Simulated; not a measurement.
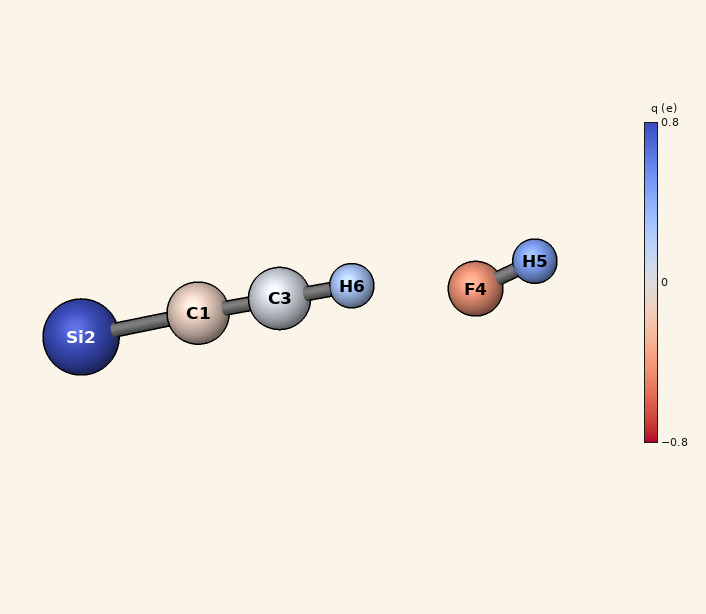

Atoms are coloured by their Mulliken charges. The species has charge +1 and is a spin singlet. Computed geometry: PBE0-D4/def2-TZVP optimisation. No frequency run is at hand to confirm it as a minimum. Level of theory: RKS PBE0-D4/def2-TZVP.

Question: Which atom carries the highest charge (most positive or least negative)?

Answer: Si2 (0.79 e).

Question: And the lowest?

Answer: F4 (−0.41 e).

List the Mulliken charges.

```tsv
atom	value (e)
C1	−0.11
Si2	0.79
C3	0.04
F4	−0.41
H5	0.44
H6	0.25
```

Mulliken values depend strongly on the basis set and can even reverse the polarity of a bond.

Timing: a run of the PBE0-D4/def2-TZVP calculation behind this (6 atoms in its input) took 17 s on 2 threads of Arm Neoverse V2. The host was shared, so the time is rough. The program was a development build.
